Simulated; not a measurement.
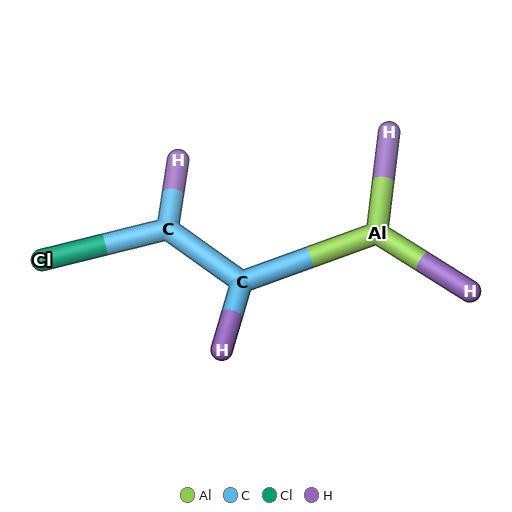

Starting geometry of the run.

Input file:

```yaml
crystal:
  periodic: [false, false, false]
  atoms:
    - {symbol: Al, position_ang: [-0.157237, 1.718396, -0.240793]}
    - {symbol: C, position_ang: [0.391117, -0.359636, -0.522892]}
    - {symbol: C, position_ang: [-0.070331, -1.341954, 0.497113]}
    - {symbol: Cl, position_ang: [0.301477, -3.241407, 0.446398]}
    - {symbol: H, position_ang: [0.343366, 2.965390, -1.399336]}
    - {symbol: H, position_ang: [-1.125365, 2.096560, 1.200284]}
    - {symbol: H, position_ang: [1.049854, -0.786751, -1.454737]}
    - {symbol: H, position_ang: [-0.732880, -1.050599, 1.473964]}
basis:
  gaussian: {orbitals: def2-SVP}
hamiltonian: {xc: pbe, dispersion: d4}
relax: {f_tol: 0.03, max_steps: 250}
```

It was started with:

```sh
dft run in.yaml --threads 2 --pin off --events-out ev --progress --plain --max-ram 4352MiB
```

Output (its end):

```
mean field -21238.22901963 eV, -780.4905206827 hartree, gradient 1.3e-5 eV, S^2 0.000000; 1 other end points of the search recorded, 0 dependent functions left out
the calculation of the forces begins
reference -21238.22905756 eV, -780.4905220765 hartree; 23, 23 occupied and 61, 61 virtual orbitals, 936 factors
Total energy: -21238.39104259 eV, -780.4964749167 hartree
Atom 0 at    -0.142515     1.555602    -0.217700 Å, force    -0.002490    -0.004764     0.005322 eV/Å
Atom 1 at     0.345230    -0.315985    -0.461977 Å, force    -0.000454    -0.005819     0.002467 eV/Å
Atom 2 at    -0.064256    -1.221811     0.452936 Å, force     0.001035     0.005895    -0.003000 eV/Å
Atom 3 at     0.281585    -2.931383     0.389372 Å, force    -0.000319     0.001697    -0.000023 eV/Å
Atom 4 at     0.317711     2.665394    -1.272299 Å, force     0.000678     0.000297    -0.001159 eV/Å
Atom 5 at    -1.015239     1.916040     1.075741 Å, force     0.001004    -0.000443    -0.001476 eV/Å
Atom 6 at     0.943342    -0.696307    -1.310174 Å, force     0.003623     0.001812    -0.006462 eV/Å
Atom 7 at    -0.665858    -0.971550     1.344103 Å, force    -0.003078     0.001325     0.004330 eV/Å
Dipole moment:    -0.014174     0.049967     0.008386 e Å
```

The calculation behind this (8 atoms in its input) took 11 s on 2 threads of Arm Neoverse V1. The host was shared, and the program was a development build.
